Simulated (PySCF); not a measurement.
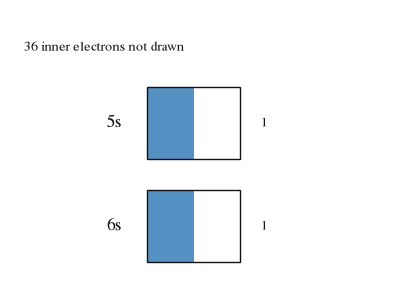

Fig. 1: The outer shells of the nominal configuration: a box for each of the 2l + 1 orbitals, shaded by the share of the shell that is filled, with the electron count at the right.

## Run report: Sr, atomic calculation

System: Sr, configuration 1s2 2s2 2p6 3s2 3p6 3d10 4s2 4p6 5s1 6s1, multiplicity 3.
Method: unrestricted PBE, aug-cc-pwCVTZ-X2C, spin-free X2C-1e, Gaussian nucleus (PySCF).

The input:
```python
from pyscf import gto, scf, dft, mp, cc
import basis_set_exchange as bse
mol = gto.M(atom="Sr 0 0 0", charge=0, spin=2, symmetry="D2h",
            basis=gto.basis.parse(bse.get_basis("aug-cc-pwCVTZ-X2C", elements=["Sr"], fmt="nwchem")),
            nucmod="G")
mf = dft.UKS(mol, xc="PBE").sfx2c1e()
mf.irrep_nelec = {'Ag': (8, 6), 'B1g': (1, 1), 'B2g': (1, 1), 'B3g': (1, 1), 'B1u': (3, 3), 'B2u': (3, 3), 'B3u': (3, 3)}
mf.kernel()
```

The script is an equivalent of what the driver set up; the driver started from orbitals of its own, so the log can be shorter than this script's would be, and it computed the properties (radii, ⟨L²⟩, response) afterwards. It held the occupations shell by shell, which the script's counts by irreducible representation don't always enforce.

Log (extracts):
```
damping factor = 0
level_shift factor = 0
DIIS = <class 'pyscf.scf.diis.CDIIS'>
diis_start_cycle = 1
diis_space = 10
diis_damp = 0
SCF conv_tol = 1e-09
SCF conv_tol_grad = None
number electrons alpha = 20  beta = 18
XC functionals = PBE
    J. P. Perdew, K. Burke, and M. Ernzerhof.,  Phys. Rev. Lett. 77, 3865 (1996)
    J. P. Perdew, K. Burke, and M. Ernzerhof.,  Phys. Rev. Lett. 78, 1396 (1997)
    J. P. Perdew, K. Burke, and M. Ernzerhof.,  Phys. Rev. Lett. 77, 3865 (1996)
    J. P. Perdew, K. Burke, and M. Ernzerhof.,  Phys. Rev. Lett. 78, 1396 (1997)
cycle= 1 E= -3178.76478072961  delta_E= -0.0102  |g|= 0.0862  |ddm|= 3.54
cycle= 2 E= -3178.76532792192  delta_E= -0.000547  |g|= 0.042  |ddm|= 1.96
cycle= 3 E= -3178.76548101995  delta_E= -0.000153  |g|= 0.00399  |ddm|= 0.253
cycle= 4 E= -3178.76548549792  delta_E= -4.48e-06  |g|= 0.000147  |ddm|= 0.12
cycle= 5 E= -3178.76548562679  delta_E= -1.29e-07  |g|= 1.4e-05  |ddm|= 0.0892
cycle= 6 E= -3178.7654856288  delta_E= -2.02e-09  |g|= 1.61e-06  |ddm|= 0.0087
cycle= 7 E= -3178.76548562881  delta_E= -3.18e-12  |g|= 7.59e-08  |ddm|= 0.000401
converged SCF energy = -3178.76548562881  <S^2> = 2.0001651  2S+1 = 3.00011
```

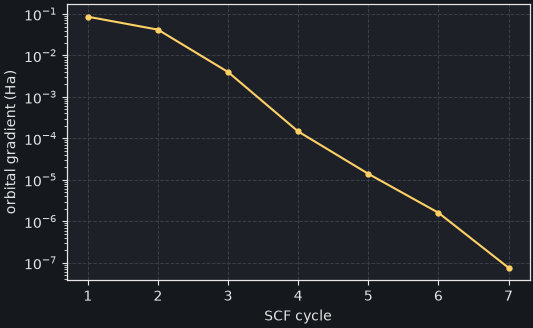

Fig. 2: Convergence: orbital gradient against the SCF cycle. The residual falls at every step. It goes from 0.086 to 7.6×10⁻⁸ in 7 steps.

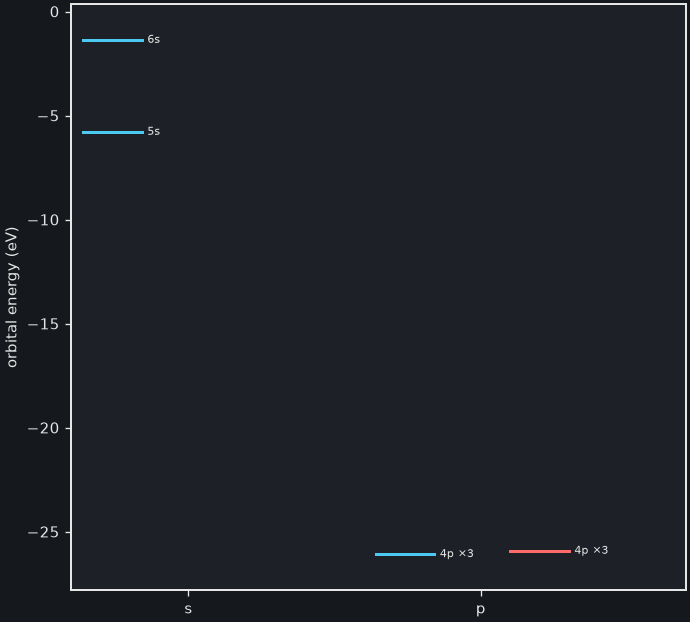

Fig. 3: Orbital energies of the mean field, from the top down to −26.1 eV, by angular momentum, α spin at the left of each column and β at the right; ×n counts the orbitals under one label. Empty levels that the record names by l alone aren't drawn. The highest filled orbital is 6s α at −1.37 eV, the lowest empty one s β at −4.73 eV.

Summary:

- outcome: converged
- total energy: −3178.7655 hartree
- ⟨S²⟩: 2.000
- SCF iterations: 7
- hardware: 1 CPU thread, shared host
- CPU time: 6.8 s (integrals apart)

Remarks:

The driver held the occupations shell by shell, and empty d and p levels lie below the filled 6s. The script shown fixes the counts by irreducible representation only, so by itself it can fall to another configuration. This is not the ground configuration of the species. Limits: unstable response matrix: no polarizability.
